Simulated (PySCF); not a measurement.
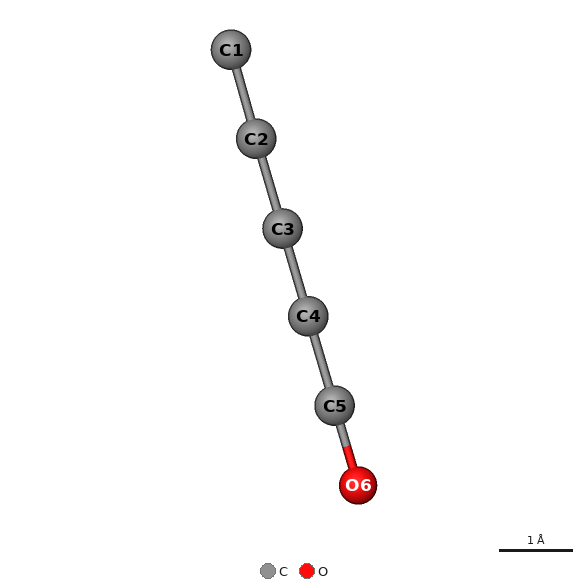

The atoms are numbered. The geometry was computed by an optimisation with PBE0-D3(BJ)/def2-SVP. No frequency run is at hand to confirm it as a minimum.

Give these bond angles: C1–C2–C3, C2–C3–C4, C3–C4–C5, C4–C5–O6.

| angle | degrees |
| --- | --- |
| C1–C2–C3 | 179.4 |
| C2–C3–C4 | 179.9 |
| C3–C4–C5 | 179.8 |
| C4–C5–O6 | 180.0 |

Time and hardware: the PBE0-D3(BJ)/def2-SVP geometry optimisation behind this took 14 s (wall time) on one thread of Arm Neoverse V2. Shared host.
